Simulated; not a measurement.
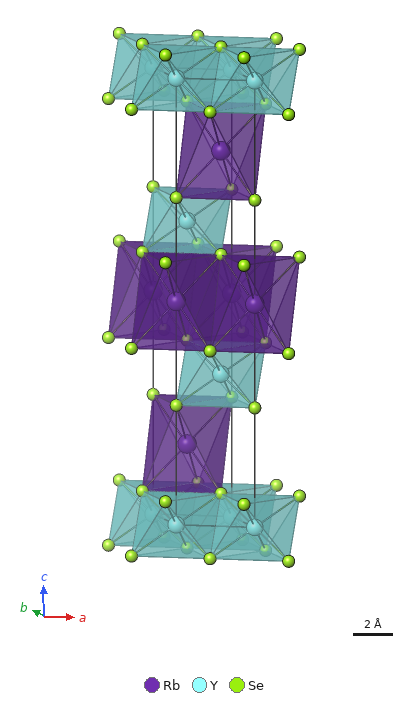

*The structure (polyhedral view of the cell 3 times as large as that of the calculation, set on its symmetry axes, seen slightly off an axis; polyhedra are completed across the faces of the cell). An atom can appear more than once, as a periodic image.*

Run report: RbYSe2, single-point calculation

System: RbYSe2 (4 atoms in the cell).
Method: DFT r2SCAN, scalar-relativistic, plane waves, PAW, no spin polarisation.

The structure was built on a prototype by a generator; it need not be a known phase. It belongs to a series of runs on one base structure; here: Gd -> Y on all its sites, cell and atoms relaxed.

**What the program printed**
```
basis.fft_grid_basis auto: the FFT boxes are laid along the combinations [[1, 0, -1], [0, 1, -1], [0, 0, 1]] of the cell's own vectors, 4.243, 4.243 and 8.269 Å long. The dense box has 32×32×64 points. Along the cell's own vectors, as sized, it would have 64×64×64, 4.00 times as many. Of the 12 symmetry operations that the crystal satisfies within crystal.symmetry.tolerance (time reversal apart; of a slab, those that keep its plane) the dense box along the cell's own vectors carries 12, and the one as laid loses 8 of those. basis.fft_grid_basis: typed keeps the cell's own vectors: state it where this run's energies or levels are differenced outside the engine with another run's, or held beside a run that keeps those vectors.
Engine: dft, x86_64-unknown-linux-gnu
Pseudopotentials: kind: paw
Pseudopotential: Rb, paw, valence charge 9, recommended cutoff 500 eV (meta_gga), Rb.paw
Pseudopotential: Y, paw, valence charge 11, recommended cutoff 500 eV (meta_gga), Y.paw
Pseudopotential: Se, paw, valence charge 16, recommended cutoff 500 eV (meta_gga), Se.paw
Functional definition: r2SCAN
  parameter k0 = 0.174
  parameter k1 = 0.065
  parameter a1 = 4.9479
  exchange = r2scan_x(k0 = k0, k1 = k1, a1 = a1)
  correlation = r2scan_c
Crystal: 4 atoms, lattice volume = 123.132 Å³
Basis set: ecut = 500 eV, 3143 PW (Γ), FFT grids on a1−a3, a2−a3, a3, exchange–correlation on 128×128×256 points (64 copies of the dense FFT grid, shifted against one another)
Bands: 32, of which v1, the nominal top of the filled ones, is band 26 counted from 1 (25 counted from 0)
Symmetry: 12 space group operations
Space group: R-3m (ITA 166), of the structure as read, at distance tolerance 5.0e-5 Å
k-points: 32 of 216
Non-local potential: Rb, projectors of the file, l = 0: 3, l = 1: 2, l = 2: 2
Non-local potential: Y, projectors of the file, l = 0: 3, l = 1: 2, l = 2: 2, l = 3: 1
Non-local potential: Se, projectors of the file, l = 0: 2, l = 1: 2, l = 2: 3, l = 3: 1
PAW form: soft (Blöchl's): semilocal exchange-correlation on the pseudo side does not see the compensation charge
PAW frozen core: Rb, regenerated for the run's functional (the file was generated under x = pbe(κ = 0.804, μ = 0.2195149727645171), c = pbe(β = 0.06672455060314922))
PAW frozen core: Y, regenerated for the run's functional (the file was generated under x = pbe(κ = 0.804, μ = 0.2195149727645171), c = pbe(β = 0.06672455060314922))
PAW frozen core: Se, regenerated for the run's functional (the file was generated under x = pbe(κ = 0.804, μ = 0.2195149727645171), c = pbe(β = 0.06672455060314922))
PAW one-centre angular grid: Rb, 302 points (default); XC on 160 Gauss nodes
PAW one-centre angular grid: Y, 590 points (default); XC on 160 Gauss nodes
PAW one-centre angular grid: Se, 590 points (default); XC on 160 Gauss nodes
Initial density: superposition of atomic densities (neutral atoms: chi_scale 0, normalization atom), corrected by the library's trained network
Initial wavefunctions: pseudopotential atomic-orbital guess
Functional: x = r2scan, c = r2scan; τ floored in thin density (d = 2e-4 eV/Å³)
SCF iter   1: F=—  HF=-18102.102724 eV  |F-HF|=—  |Δ(HF+E_count)|=         —  Δρ=4.90e-3  dr2=5.95e-2  dr2_τ=1.83e-2  ethr=1.77e-3  ⟨swp⟩=6.5  Hψ=4590  notcnv=0
preconditioner: auto → Resta (q_TF=auto, 2.363 Å⁻¹)  ε∞=3.2  [insulator: Δε(μ)=2.503 eV  Ē_g=10.682 eV  σ=0.100 eV  W_gap=1.00  n_scr=28 (ndim 8)  ℏωp=15.7 eV  f_vac=0.067  D(μ)=0.00/eV (n_scr^D=0)  ε∞_Penn≈3.2]
SCF iter   2: F=—  HF=-18102.130869 eV  |F-HF|=—  |Δ(HF+E_count)|=   2.81e-2  Δρ=2.26e-3  dr2=7.27e-3  dr2_τ=7.21e-4  ethr=1.14e-4  ⟨swp⟩=2.1  Hψ=1802  notcnv=0  defer=52
SCF iter   3: F=—  HF=-18102.130393 eV  |F-HF|=—  |Δ(HF+E_count)|=   4.76e-4  Δρ=8.26e-4  dr2=5.67e-4  dr2_τ=5.36e-5  ethr=1.40e-5  ⟨swp⟩=2.2  Hψ=1476  notcnv=0  defer=20
automatic band count: iteration 3 solves 31 bands in place of 32: the levels show a gap, and the empty bands left out lie too high to hold charge; the band table lists the bands solved (type scf.n_extra_bands for more)
SCF iter   4: F=—  HF=-18102.130513 eV  |F-HF|=—  |Δ(HF+E_count)|=   1.20e-4  Δρ=3.17e-4  dr2=7.15e-5  dr2_τ=4.95e-6  ethr=1.09e-6  ⟨swp⟩=2.8  Hψ=1782  notcnv=0  defer=20
SCF iter   5: F=—  HF=-18102.130664 eV  |F-HF|=—  |Δ(HF+E_count)|=   1.50e-4  Δρ=5.13e-5  dr2=3.29e-6  dr2_τ=2.17e-7  ethr=1.37e-7  ⟨swp⟩=3.0  Hψ=1713  notcnv=0  defer=20
SCF iter   6: F=—  HF=-18102.130666 eV  |F-HF|=—  |Δ(HF+E_count)|=   1.87e-6  Δρ=1.02e-5  dr2=1.26e-7  dr2_τ=1.37e-8  ethr=6.33e-9  ⟨swp⟩=2.0  Hψ=1386  notcnv=0  defer=20
SCF iter   7: F=-18102.130666 eV  HF=-18102.130666 eV  |F-HF|=6.80e-10  |Δ(HF+E_count)|=   7.46e-8  Δρ=1.91e-6  dr2=1.07e-8  dr2_τ=5.22e-10  ethr=1.92e-10  ⟨swp⟩=8.1  Hψ=4101  notcnv=0
SCF 1 converged in 7 iterations: F = -18102.130666 eV  dr2 = 1.07e-8
  greatest PAW one-centre occupation: 1.000 electrons in one spin orbital (limit 2), on the Se atom at site 3 (counted from 0), in its partial waves of l = 2
```

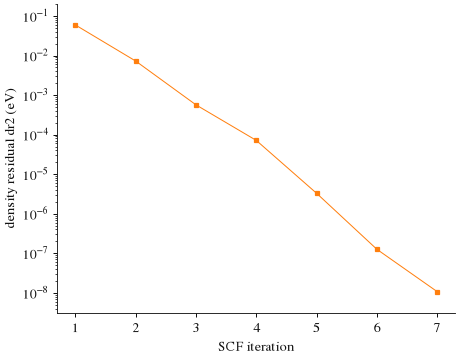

*Convergence of the self-consistent field: density residual dr2 against the SCF iteration.*

The residual falls at every step.

```
SCF converged after 7 iterations
Free energy (F): -18102.130666 eV
Harris-Foulkes:  -18102.130666 eV  (|F-HF|=6.80e-10)
Internal energy: -18102.130666 eV  (E = F + TS)
E sigma→0 (E₀):  -18102.130666 eV
Fermi energy:    7.366679 eV
--- Per-component energies (eV) ---
  E_band       = -1013.771621
  E_kinetic    = 737.384967
  E_local      = -6868.035962  (includes V_loc(G=0)·N_el)
  E_nonlocal   = -971.093686
  E_hartree    = 3158.530456
  E_xc         = -492.716769
  E_vxc        = -588.509966  (∫ρ·V_xc dr)
  E_paw        = -9325.246167  (= ΣΔE_a)
  E_vpaw       = 328.885777  (= ΣTr[D̂ρ^β])
  E_aug_tail   = -0.000415  (compensation charges beyond the density's cutoff)
  E_vtau       = 30.536545  (kinetic-family band-sum trace: ∫τ·v_τ [+ j·A + Jᵃ·Aᵃ] dr)
  E_ewald      = -4337.122669
  E_core_change = -3.830421  (= ΣΔE_core)
  E_smearing   = -0.000000  (= −TS)
  E_closure    = 0.000000  (closes the sum)
  Σ components = -18102.130666   (vs F -18102.130666, Δ=0.00e0)
--- Forces (eV/Å), atoms counted from 1 ---
  atom   1  Rb     0.00000000     0.00000000     0.00000000
  atom   2  Y      0.00000000     0.00000000     0.00000000
  atom   3  Se     0.00000000    -0.00000000     0.08110367
  atom   4  Se     0.00000000     0.00000000    -0.08110367
  max |Σ_I F_I| component: 3.86e-31 eV/Å
--- Stress (GPa, compression-positive) ---
       -0.383410       0.000000       0.000000
        0.000000      -0.383410      -0.000000
        0.000000      -0.000000       0.071155
  P = ⅓ Tr σ = -0.2319 GPa (-2.319 kbar)
--- Band table (eV; the first three rows and the last of 32) ---
  k-point 0: bands = ["-40.3365", "-40.3365", "-40.3364", "-40.3364", "-40.3313", "-40.3313", "-40.3311", "-40.3311", "-40.3304", "-40.3303", "-37.2537", "-20.8001", "-16.6028", "-16.4968", "-16.4968", "-5.8876", "-5.5979", "-4.2456", "-4.2456", "-3.9077", "3.2921", "4.6328", "4.6328", "5.9243", "6.1808", "6.1808", "9.6186", "9.6186", "9.6287", "9.9126", "11.5649"]
  k-point 1: bands = ["-40.3366", "-40.3365", "-40.3364", "-40.3364", "-40.3313", "-40.3313", "-40.3312", "-40.3311", "-40.3303", "-40.3303", "-37.2521", "-20.7928", "-16.5948", "-16.5274", "-16.5028", "-5.7841", "-5.5454", "-4.3089", "-4.2690", "-3.9836", "3.5590", "4.3676", "4.7018", "5.2072", "5.8832", "5.9268", "9.4236", "10.0162", "10.0770", "10.6858", "11.2510"]
  k-point 2: bands = ["-40.3369", "-40.3365", "-40.3364", "-40.3364", "-40.3313", "-40.3313", "-40.3312", "-40.3311", "-40.3303", "-40.3303", "-37.2489", "-20.7781", "-16.5912", "-16.5752", "-16.5149", "-5.6183", "-5.4107", "-4.4000", "-4.3151", "-4.1277", "3.6511", "4.0295", "4.5310", "4.8178", "5.4529", "5.5538", "9.0759", "10.7346", "10.7775", "10.9222", "11.6804"]
  k-point 31: bands = ["-40.3365", "-40.3365", "-40.3364", "-40.3364", "-40.3313", "-40.3313", "-40.3311", "-40.3311", "-40.3304", "-40.3303", "-37.2537", "-20.8002", "-16.6026", "-16.4968", "-16.4968", "-6.0887", "-5.2681", "-4.2457", "-4.2457", "-4.0637", "3.7213", "4.6794", "4.6794", "5.1143", "6.0757", "6.0757", "9.6608", "9.6608", "9.8633", "10.7773", "11.5724"]
```

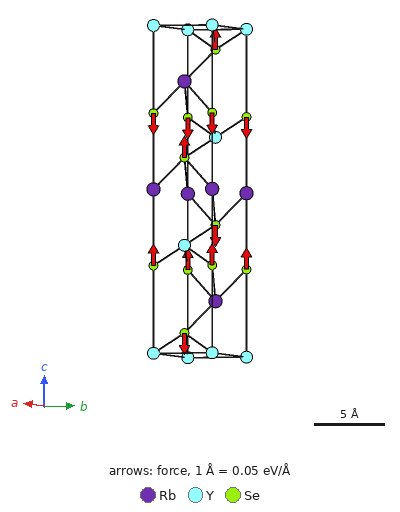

*Forces on the atoms as red arrows (ball-and-stick view of the cell 3 times as large as that of the calculation, set on its symmetry axes, seen at an oblique angle).*

The largest act on Se3, Se4 (0.08 eV/Å). Atoms are counted from 1 in the order of the input and aren't labelled in the picture. The geometry is not a stationary point of this energy.

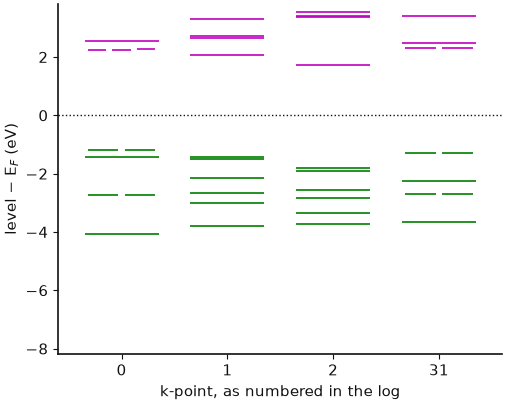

*Kohn–Sham levels near the Fermi level (dotted) at the few k-points that the log prints; levels within 0.02 eV of each other stand side by side.*

Among these points the highest filled and lowest empty levels are 2.90 eV apart; the gap on the full mesh, 2.37 eV, has an edge at a point that isn't printed.

The run was set up as follows.

**Input**
```yaml
crystal:
  lattice:
    - [2.1214153445, 1.2247997185, 7.8981941221]
    - [-2.1214153445, 1.2247997185, 7.8981941221]
    - [0.0, -2.4495994421, 7.8981941213]
  atoms:
    - { symbol: Rb, position: [0.5, 0.5, 0.5] }
    - { symbol: "Y", position: [0.0, 0.0, 0.0] }
    - { symbol: Se, position: [0.2675193115, 0.2675193115, 0.2675193115] }
    - { symbol: Se, position: [0.7324806885, 0.7324806885, 0.7324806885] }
basis:
  ecutwfc: 500
kpoints:
  mp_grid: { grid: [6, 6, 6] }
hamiltonian:
  xc: r2scan
scf:
  occupations: { method: gaussian, width: 0.1 }
output:
  forces: true
  stress: true
  eigenvalues: true
```

Launched with:
```bash
dft run input.yaml --threads 8 --pin off --max-ram 14336MiB --backend cpu --events-out ev --progress --plain --runs-dir out
```

**Key numbers**

```json
{"quantity": "outcome", "value": "converged"}
{"quantity": "space group (tolerance 0.01 Å)", "value": "R-3m (166)"}
{"quantity": "electrons treated", "value": "52"}
{"quantity": "free energy", "value": "−18102.1307 eV"}
{"quantity": "Fermi energy", "value": "7.367 eV"}
{"quantity": "gap on the k-point mesh", "value": "2.37 eV"}
{"quantity": "pressure", "value": "−0.23 GPa"}
{"quantity": "largest force (length of the vector)", "value": "0.081 eV/Å"}
{"quantity": "hardware", "value": "8 threads of Intel Xeon (Sapphire Rapids), 32 GiB of memory available, shared host"}
{"quantity": "wall time", "value": "1.6 s (CPU time 11 s)"}
{"quantity": "peak memory", "value": "0.96 GiB"}
```
